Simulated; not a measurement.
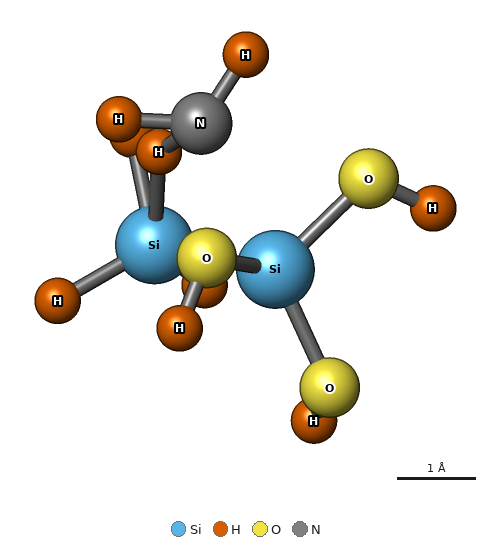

**Figure 1.** The structure as given in the input (ball-and-stick view, seen at a tilt).

**Si2NH9O3: geometry relaxation (part 1 of 2)**

- system: Si2NH9O3
- method: RKS PBE0/def2-SVP

The input holds or restrains some coordinates. It belongs to a series of runs on one base structure; here: pulled along the bonds that form and break, towards end B.

Input:
```yaml
crystal:
  periodic: [false, false, false]
  atoms:
    - { symbol: Si, position_ang: [0.0, 0.0, 0.0] }
    - { symbol: Si, position_ang: [0.0, 0.0, 2.57] }
    - { symbol: H, position_ang: [-1.3148, -0.4067, 3.0574] }
    - { symbol: H, position_ang: [1.0096, -0.9353, 3.0574] }
    - { symbol: H, position_ang: [0.3052, 1.342, 3.0574] }
    - { symbol: O, position_ang: [1.5842, 0.0, -0.5594] }
    - { symbol: H, position_ang: [1.9006, -0.9521, -0.6761] }
    - { symbol: O, position_ang: [-0.7913, 1.3709, -0.5594] }
    - { symbol: H, position_ang: [-1.7491, 1.1401, -0.7818] }
    - { symbol: O, position_ang: [-0.7913, -1.3709, -0.5594] }
    - { symbol: H, position_ang: [-1.2459, -1.8365, 0.2129] }
    - { symbol: "N", position_ang: [1.1118, 1.6767, 0.6685] }
    - { symbol: H, position_ang: [1.9684, 1.5363, 1.2769] }
    - { symbol: H, position_ang: [0.8112, 2.6555, 0.3943] }
    - { symbol: H, position_ang: [0.7988, 1.2046, 1.8208] }
basis:
  gaussian: { orbitals: def2-SVP }
hamiltonian:
  xc: pbe0
relax:
  f_tol: 0.15
  max_steps: 25
  restrain:
    - { distance: [0, 11], at: 1.82, k: 30.0 }
    - { distance: [14, 1], at: 1.46, k: 30.0 }
    - { distance: [0, 1], at: 3.42, k: 30.0 }
    - { distance: [14, 11], at: 2.26, k: 30.0 }
```

Hardware: 4 threads of AMD EPYC (Zen 3), 24 GiB of memory available, shared host.

Launched with:
```bash
dft run input.yaml --threads 4 --pin off --max-ram 5120MiB --backend cpu --events-out ev --progress --plain --runs-dir out
```

The program's output:
```
The last accepted step is kept in [file] (removed where the run ends without a failure and the disk answers)
Engine: dft, x86_64-unknown-linux-gnu
Functional definition: PBE0
  parameter a = 0.25
  parameter kappa = 0.804
  parameter beta = 0.06672455060314922
  exchange = (1 - a)*pbe_x(kappa = kappa, mu = beta*pi^2/3) + a*exact_x
  correlation = pbe_c(beta = beta)
1418 factors; integrals over basis functions are off by at most 3.8e-4 eV
mean field evaluation 1: about -23491.7026 eV, gradient 8.8e1 eV
mean field evaluation 2: about -23448.1163 eV, gradient 1.6e2 eV
mean field evaluation 4: about -23505.5971 eV, gradient 1.2e1 eV
mean field evaluation 8: about -23505.9125 eV, gradient 5.3e-1 eV
mean field evaluation 16: about -23505.9133 eV, gradient 1.5e-4 eV
mean field -23505.91334633 eV, -863.8263825971 hartree, gradient 3.7e-5 eV, S^2 0.000000; 0 other end points of the search recorded, 0 dependent functions left out
the calculation of the forces begins
reference -23505.91337687 eV, -863.8263837195 hartree; 34, 34 occupied and 103, 103 virtual orbitals, 1418 factors
relax step   1: F+E_penalty+E_count = -23505.91334633 eV  Δ(F+E_penalty+E_count) = +0.000e0 eV  max|allowed force component| = 5.268e0 eV/Å  E_restraint = 26.89956161 eV  max|allowed force component, restraints' pulls added| = 2.447e1 eV/Å  Δτ_max = 0.0000 Å  (29 SCF iters, accepted)
  distance Si 0 - N 11 = 2.1200 Å
  distance H 14 - Si 1 = 1.6280 Å
  distance Si 0 - Si 1 = 2.5700 Å
  distance H 14 - N 11 = 1.2840 Å
these checks for a lower state are left out or cut short: starts, cluster_reference, orbital_swaps, neighbouring_geometries, increment
1418 factors; integrals over basis functions are off by at most 4.3e-4 eV
mean field -23504.65943577 eV, -863.7803022341 hartree, gradient 1.0e-5 eV, S^2 0.000000; 0 other end points of the search recorded, 0 dependent functions left out
[... from here on the field's lines of each further geometry are left out, up to the last ...]
relax step   2: F+E_penalty+E_count = -23504.65943577 eV  Δ(F+E_penalty+E_count) = +1.254e0 eV  max|allowed force component| = 4.995e0 eV/Å  E_restraint = 11.63469264 eV  max|allowed force component, restraints' pulls added| = 1.586e1 eV/Å  Δτ_max = 0.1947 Å  (37 SCF iters, accepted)
relax step   3: F+E_penalty+E_count = -23504.12503750 eV  Δ(F+E_penalty+E_count) = +5.344e-1 eV  max|allowed force component| = 3.627e0 eV/Å  E_restraint = 2.87878388 eV  max|allowed force component, restraints' pulls added| = 6.423e0 eV/Å  Δτ_max = 0.1948 Å  (37 SCF iters, accepted)
relax step   4: F+E_penalty+E_count = -23505.81917478 eV  Δ(F+E_penalty+E_count) = -1.694e0 eV  max|allowed force component| = 2.803e0 eV/Å  E_restraint = 0.03280812 eV  max|allowed force component, restraints' pulls added| = 2.119e0 eV/Å  Δτ_max = 0.1946 Å  (34 SCF iters, accepted)
relax step   5: F+E_penalty+E_count = -23507.33428005 eV  Δ(F+E_penalty+E_count) = -1.515e0 eV  max|allowed force component| = 2.203e0 eV/Å  E_restraint = 0.04114587 eV  max|allowed force component, restraints' pulls added| = 1.971e0 eV/Å  Δτ_max = 0.1950 Å  (28 SCF iters, accepted)
relax step   6: F+E_penalty+E_count = -23508.34744940 eV  Δ(F+E_penalty+E_count) = -1.013e0 eV  max|allowed force component| = 1.699e0 eV/Å  E_restraint = 0.02959796 eV  max|allowed force component, restraints' pulls added| = 1.567e0 eV/Å  Δτ_max = 0.1957 Å  (28 SCF iters, accepted)
relax step   7: F+E_penalty+E_count = -23509.13536219 eV  Δ(F+E_penalty+E_count) = -7.879e-1 eV  max|allowed force component| = 9.582e-1 eV/Å  E_restraint = 0.02777732 eV  max|allowed force component, restraints' pulls added| = 1.185e0 eV/Å  Δτ_max = 0.1986 Å  (27 SCF iters, accepted)
relax step   8: F+E_penalty+E_count = -23509.60002278 eV  Δ(F+E_penalty+E_count) = -4.647e-1 eV  max|allowed force component| = 1.093e0 eV/Å  E_restraint = 0.01741818 eV  max|allowed force component, restraints' pulls added| = 7.572e-1 eV/Å  Δτ_max = 0.1949 Å  (28 SCF iters, accepted)
relax step   9: F+E_penalty+E_count = -23509.92936176 eV  Δ(F+E_penalty+E_count) = -3.293e-1 eV  max|allowed force component| = 1.314e0 eV/Å  E_restraint = 0.02246813 eV  max|allowed force component, restraints' pulls added| = 6.017e-1 eV/Å  Δτ_max = 0.1999 Å  (26 SCF iters, accepted)
relax step  10: F+E_penalty+E_count = -23510.26316044 eV  Δ(F+E_penalty+E_count) = -3.338e-1 eV  max|allowed force component| = 1.420e0 eV/Å  E_restraint = 0.03349414 eV  max|allowed force component, restraints' pulls added| = 6.861e-1 eV/Å  Δτ_max = 0.1999 Å  (28 SCF iters, accepted)
relax step  11: F+E_penalty+E_count = -23510.52919231 eV  Δ(F+E_penalty+E_count) = -2.660e-1 eV  max|allowed force component| = 1.368e0 eV/Å  E_restraint = 0.05660647 eV  max|allowed force component, restraints' pulls added| = 1.217e0 eV/Å  Δτ_max = 0.1946 Å  (27 SCF iters, accepted)
relax step  12: F+E_penalty+E_count = -23510.68496440 eV  Δ(F+E_penalty+E_count) = -1.558e-1 eV  max|allowed force component| = 1.347e0 eV/Å  E_restraint = 0.05980318 eV  max|allowed force component, restraints' pulls added| = 6.630e-1 eV/Å  Δτ_max = 0.1998 Å  (27 SCF iters, accepted)
relax step  13: F+E_penalty+E_count = -23510.78970520 eV  Δ(F+E_penalty+E_count) = -1.047e-1 eV  max|allowed force component| = 1.401e0 eV/Å  E_restraint = 0.06255276 eV  max|allowed force component, restraints' pulls added| = 2.746e-1 eV/Å  Δτ_max = 0.1998 Å  (27 SCF iters, accepted)
the calculation of the forces begins
reference -23510.83187976 eV, -864.0071353669 hartree; 34, 34 occupied and 103, 103 virtual orbitals, 1418 factors
relax step  14: F+E_penalty+E_count = -23510.83184971 eV  Δ(F+E_penalty+E_count) = -4.214e-2 eV  max|allowed force component| = 1.428e0 eV/Å  E_restraint = 0.06801791 eV  max|allowed force component, restraints' pulls added| = 1.408e-1 eV/Å  Δτ_max = 0.1672 Å  (27 SCF iters, accepted)
  distance Si 0 - N 11 = 1.7593 Å
  distance H 14 - Si 1 = 1.4680 Å
  distance Si 0 - Si 1 = 3.4441 Å
  distance H 14 - N 11 = 2.2744 Å
1418 factors; integrals over basis functions are off by at most 6.7e-4 eV
mean field evaluation 128: about -23510.8318 eV, gradient 2.9e-4 eV
```

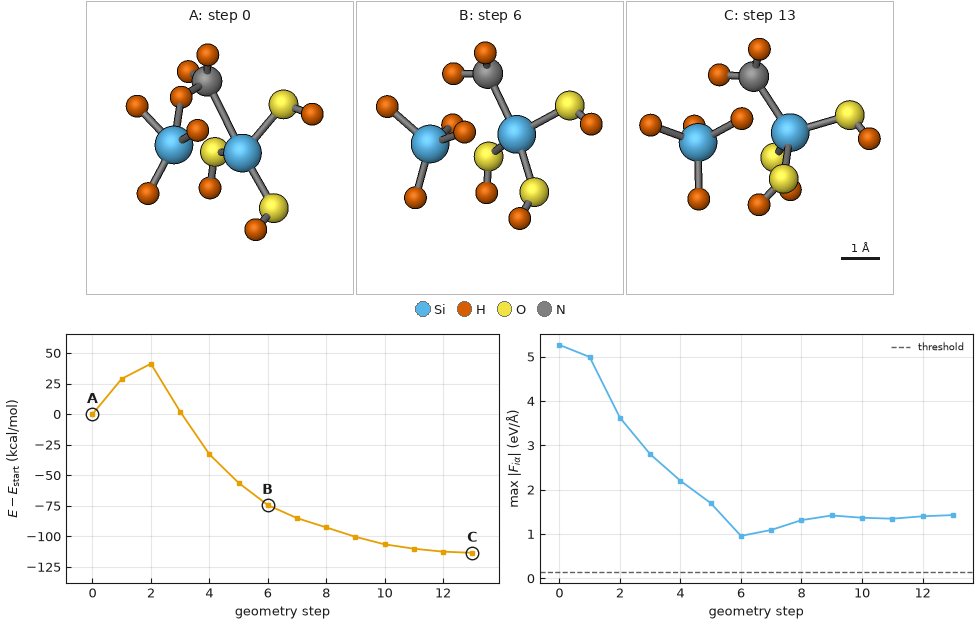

**Figure 2.** Frames of the restrained relaxation (ball-and-stick view, seen at a tilt) above the curves, on which the letters mark them (the first geometry is step 0 here and step 1 in the log).

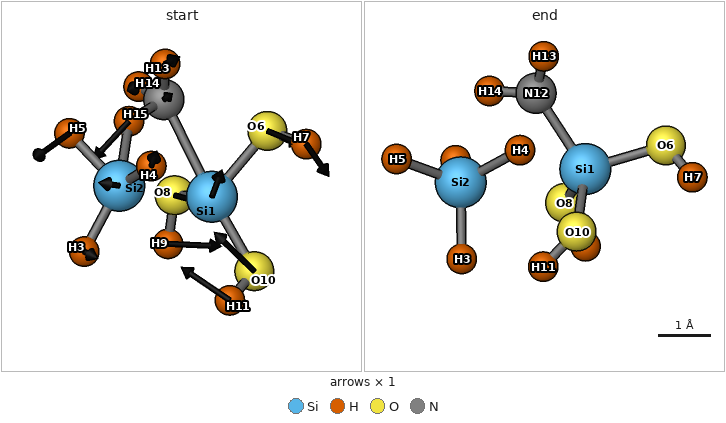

**Figure 3.** Before (left) and after (right) the restrained relaxation, at one scale (ball-and-stick view, seen at a tilt). The black arrows give the displacements, at true length. The largest move after the best rigid fit is that of H5, 1.59 Å. Largest moves by element: H 1.59 Å, O 1.24 Å, Si 0.68 Å, N 0.26 Å. Distances before and after: N12–H15 1.284 → 2.274 Å, Si1–N12 2.120 → 1.759 Å, Si2–H15 1.628 → 1.468 Å, O10–H11 1.010 → 0.961 Å. Among the angles that change: H5–Si2–H15 51.0° → 107.7°, O10–Si1–N12 176.5° → 123.2°, O6–Si1–N12 67.1° → 106.4°. After 13 geometry steps the energy has fallen by 113.4 kcal/mol. The largest force component goes from 5.3 to 1.4 eV/Å. (Atoms are counted from 1 in the order of the input.)

```
mean field -23510.83184971 eV, -864.0071342627 hartree, gradient 1.8e-5 eV, S^2 0.000000; 1 other end points of the search recorded, 0 dependent functions left out
the calculation of the forces begins
reference -23510.83187976 eV, -864.0071353669 hartree; 34, 34 occupied and 103, 103 virtual orbitals, 1418 factors
Total energy: -23510.83187976 eV, -864.0071353669 hartree
Atom 0 at     0.403853     0.386304    -0.360845 Å, force     0.832410     1.427889    -0.051428 eV/Å
Atom 1 at    -0.017744     0.154778     3.049476 Å, force    -0.091137    -0.259217     0.964686 eV/Å
Atom 2 at    -1.203608    -0.758860     3.037640 Å, force     0.014318     0.002684    -0.003499 eV/Å
Atom 3 at     1.244675    -0.587095     2.786911 Å, force     0.020021     0.008969    -0.024389 eV/Å
Atom 4 at     0.066053     0.689873     4.452618 Å, force     0.006549    -0.015851    -0.024566 eV/Å
Atom 5 at     1.544427    -0.399842    -1.257439 Å, force     0.036367     0.033819     0.040801 eV/Å
Atom 6 at     1.432824    -1.355116    -1.280237 Å, force    -0.011198     0.005929     0.013508 eV/Å
Atom 7 at    -0.822262     1.142983    -1.178197 Å, force     0.012228     0.028948     0.018407 eV/Å
Atom 8 at    -1.430161     0.581184    -1.664974 Å, force     0.000799    -0.018992    -0.032051 eV/Å
Atom 9 at    -0.291406    -0.875229     0.489937 Å, force     0.042016     0.008821     0.049431 eV/Å
Atom 10 at    -1.207915    -0.757199     0.755209 Å, force    -0.038352    -0.003257     0.001078 eV/Å
Atom 11 at     1.224044     1.734629     0.416671 Å, force    -0.500975    -1.368493    -1.103966 eV/Å
Atom 12 at     2.127631     1.620735     0.856882 Å, force    -0.013282     0.017576    -0.012128 eV/Å
Atom 13 at     0.715170     2.548585     0.730350 Å, force     0.006476     0.022924    -0.025419 eV/Å
Atom 14 at    -0.188181     1.298868     2.145499 Å, force    -0.316242     0.108250     0.189534 eV/Å
Dipole moment:    -0.331406    -0.215240    -0.064058 e Å
```

Trajectory as extended XYZ (Å, eV, eV/Å), 14 frames, from step=1 to step=14:
```
15
Properties=species:S:1:pos:R:3:forces:R:3 step=1 energy=-23505.91335
Si    0.0000    0.0000    0.0000    1.8207   1.9911   1.3746
Si    0.0000    0.0000    2.5700   -1.9150  -3.0916  -1.0712
H    -1.3148   -0.4067    3.0574   -0.6343  -0.1165   0.6311
H     1.0096   -0.9353    3.0574    0.5448  -0.3085   0.4777
H     0.3052    1.3420    3.0574   -0.0010   0.5169   0.9905
O     1.5842    0.0000   -0.5594    0.8160  -5.0983  -1.3458
H     1.9006   -0.9521   -0.6761   -0.5113   1.5577  -0.3936
O    -0.7913    1.3709   -0.5594   -3.4334  -1.2887  -0.7912
H    -1.7491    1.1401   -0.7818    1.8611   0.5490   0.1523
O    -0.7913   -1.3709   -0.5594   -0.9403  -0.8124   1.7303
H    -1.2459   -1.8365    0.2129    0.9224   0.8892  -1.7135
N     1.1118    1.6767    0.6685    0.4026   0.8597   5.2680
H     1.9684    1.5363    1.2769    0.6182   1.2208  -2.5448
H     0.8112    2.6555    0.3943    0.6305  -1.0702   1.3606
H     0.7988    1.2046    1.8208   -0.1811   4.2017  -4.1249
15
Properties=species:S:1:pos:R:3:forces:R:3 step=2 energy=-23504.65944
Si    0.0496    0.0627   -0.1463    1.5177   1.9190   2.8286
Si   -0.0083   -0.0121    2.7641   -1.0956  -2.7740  -1.9165
H    -1.3439   -0.4154    3.0831   -1.1163  -0.0946   0.7697
H     1.0309   -0.9526    3.0791    0.7891  -0.4935   0.8346
H     0.3063    1.3619    3.0888    0.1808   1.0545   1.4459
O     1.6288   -0.0396   -0.6108    0.5515  -3.6829  -1.4469
H     1.9033   -0.9674   -0.6882    0.1445  -0.1097  -0.6414
O    -0.8257    1.3933   -0.5935   -2.3909  -0.9769  -0.8721
H    -1.7498    1.1406   -0.7861    0.4470   0.3088  -0.2421
O    -0.7894   -1.3637   -0.5580   -0.1127   0.2568   1.0500
H    -1.2316   -1.8176    0.2046    0.6953   0.7528  -1.0378
N     1.1331    1.6754    0.5422    0.3857   1.1772   4.9946
H     1.9665    1.5548    1.2154   -0.5993   0.7518  -2.3949
H     0.8136    2.6556    0.4003    0.4827  -0.5654   0.6256
H     0.7139    1.1486    1.9847    0.1205   2.4761  -3.9972
```

Cost: the PBE0/def2-SVP relaxation behind this (15 atoms in its input) took 34 s on 4 threads of AMD EPYC 7B13 (Zen 3). The machine was shared, and the program was a development build.
